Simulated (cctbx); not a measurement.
# Structure factors of Ca₃PbO: free atoms against the crystal

Ca₃PbO, cubic, space group Pm3̄m (No. 221); a = 4.878 Å. Static structure factors of the conventional cell, from a PBE density from GPAW (a 550 eV cutoff and 5 × 5 × 5 k-points), are set against those of free spherical atoms at the same places. The geometry is the one relaxed with PBE. The right panel gives the relative changes of the structure factors for X-rays and for electrons, without the weakest reflections.

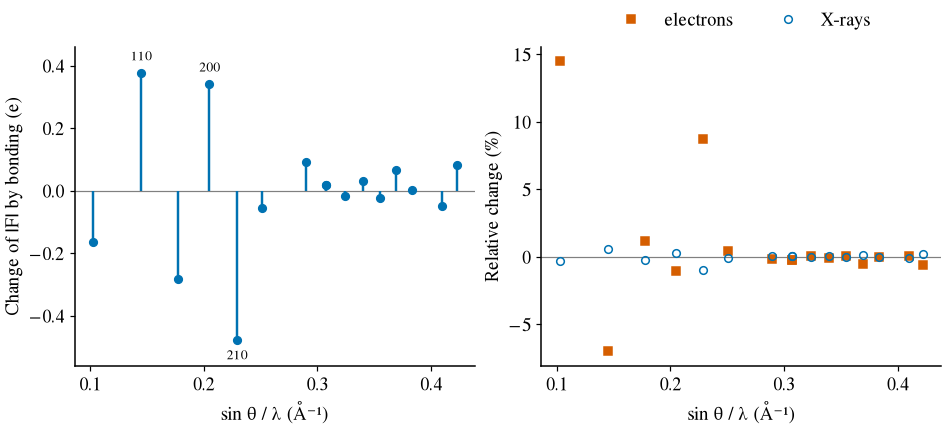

Among the reflections shown the largest change is on 210: |F| goes from 48.53 to 48.06 e, a change of −1.0 %. Past 0.29 Å⁻¹ no reflection shown changes by more than 0.10 e. The outer electrons, which bonding moves, are spread out in space, so they scatter to low angles; the compact cores rule the rest. Electrons feel the nuclei and the electrons together, and at low angles the two nearly cancel, so the same change of density weighs more: for electrons the structure factor of 100 changes by 14.5 %, for X-rays by −0.3 %.

Unless a measurement is named, the values are calculated.

Wall times in the study that this comes from, which may hold more runs than are used here (Ca3PbO), on shared hosts:

| program | run | level | atoms | k-mesh | cutoff | hardware | wall time |
| --- | --- | --- | --- | --- | --- | --- | --- |
| GPAW | SCF and density | PBE | 5 | 5×5×5 | 550 eV | 4 MPI ranks of Arm Neoverse V2 | 8.6 s |
| cctbx | structure factors | – | – | – | – | 1 thread of Arm Neoverse V2 | 0.24 s |

Each time is that of one step. Some steps read the files of earlier runs, which need not all be listed here.
